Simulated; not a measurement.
# H$_{5}$N$_{2}$Si···H$_{2}$ (doublet): what the fields show

Input file:

```
crystal:
  periodic: [false, false, false]
  atoms:
    - { symbol: Si, position_ang: [0.0, 0.0, 0.0] }
    - { symbol: H, position_ang: [0.0, 0.0, 1.71] }
    - { symbol: "N", position_ang: [1.7163, 0.0, -0.6061] }
    - { symbol: H, position_ang: [2.2145, -0.918, -0.7868] }
    - { symbol: H, position_ang: [2.2175, 0.918, -0.7783] }
    - { symbol: H, position_ang: [-0.6877, 1.1914, -0.4862] }
    - { symbol: "N", position_ang: [-0.8572, -1.4851, -0.6061] }
    - { symbol: H, position_ang: [-1.3922, -2.1014, 0.0704] }
    - { symbol: H, position_ang: [-0.8219, -1.7344, -1.6357] }
    - { symbol: H, position_ang: [0.0, 0.0, 2.67] }
magnetization:
  spin_polarized: true
  initial_magnetization: 1
basis:
  gaussian: { orbitals: "6-31G*" }
hamiltonian:
  xc: revpbe
relax:
  f_tol: 0.15
  max_steps: 25
  restrain:
    - { distance: [1, 9], at: 0.66, k: 30.0 }
    - { distance: [0, 1], at: 2.66, k: 30.0 }
output:
  orbitals: {}
```

Run with:

```sh
dft run input.yaml --threads 1 --pin off --max-ram 2048MiB --backend cpu --events-out ev --progress --plain --runs-dir out
```

The fields are those of the run's last geometry, not of the input's.

Not at a stationary point (largest force 1.6 eV/Å).

Theory: UKS revPBE/6-31G*.

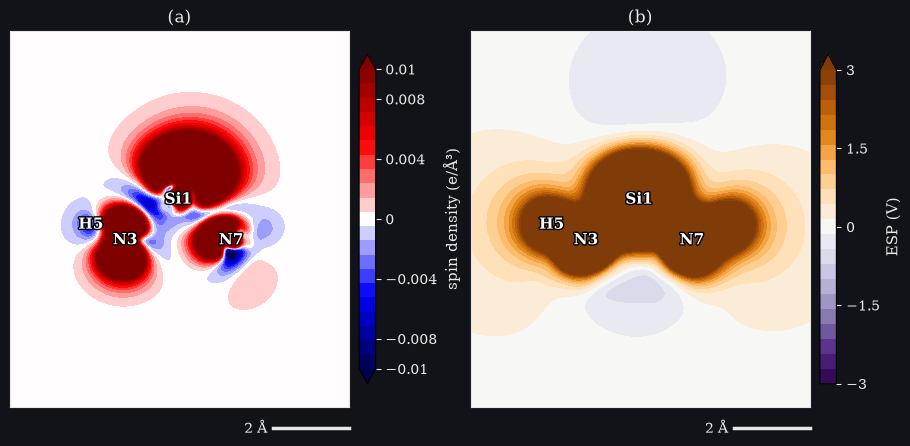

Figure 1. (a) spin density (α minus β); (b) electrostatic potential on the plane of atoms N3, Si1 and N7.

> What do the fields say about this system?

- Atoms in the plane: Si, N and H.
- The unpaired spin (1 electron) lies mostly on Si1 (about 0.6), N3 (about 0.1) and H6 (about 0.1), in electrons by Hirshfeld's partition.
- Outside the dense part of the complex the potential is most negative (−0.6 V) near N7.

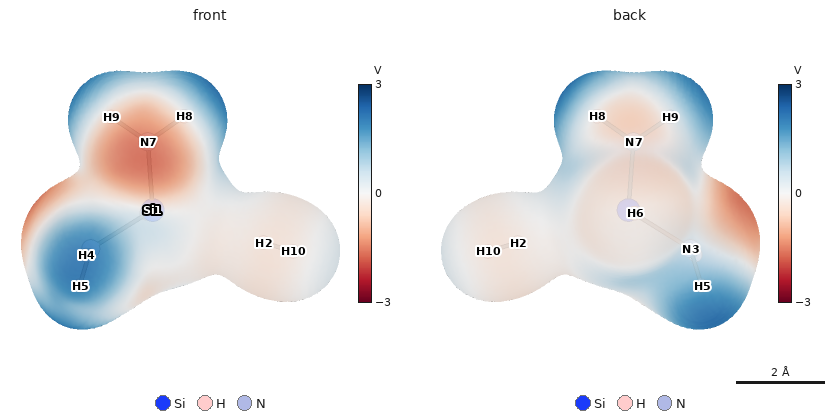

Figure 2. The electrostatic potential painted on the density surface at 0.004 e/bohr³, seen from the front and from behind; the colour scale runs from red (negative) to blue (positive).

> Which sites attract a positive test charge, and which a negative one?

A positive charge is drawn to the negative regions and a negative charge to the positive ones. The most negative region (about −1.6 V) lies over N7, the most positive (about +2.2 V) over H4, H5 and H8. N7 is a likely acceptor of a hydrogen bond.

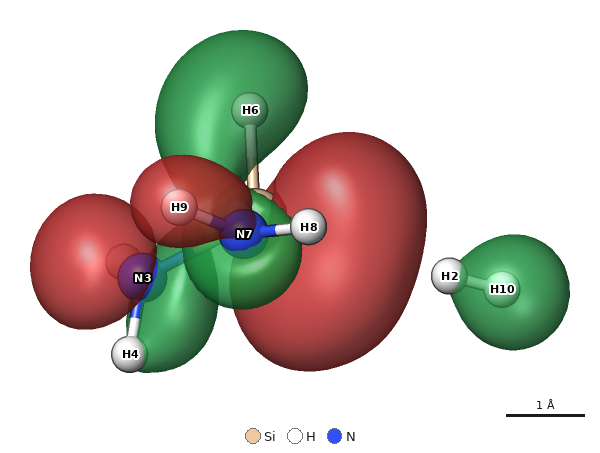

Figure 3. The HOMO (α) at ±0.08 Å⁻³ᐟ² (green and red are the two phases), seen from one side.

> Describe this orbital and give its energy.

It lies mainly on Si1 (about 50 %), N3 (about 20 %), H6 (about 10 %) and N7 (about 5 %). Its energy is −3.75 eV.

The revPBE/6-31G* relaxation behind this (10 atoms in its input) took 48 s of wall time on one thread of Arm Neoverse V2, with a peak memory of 0.14 GiB. The host was shared with other jobs. The program was a development build.
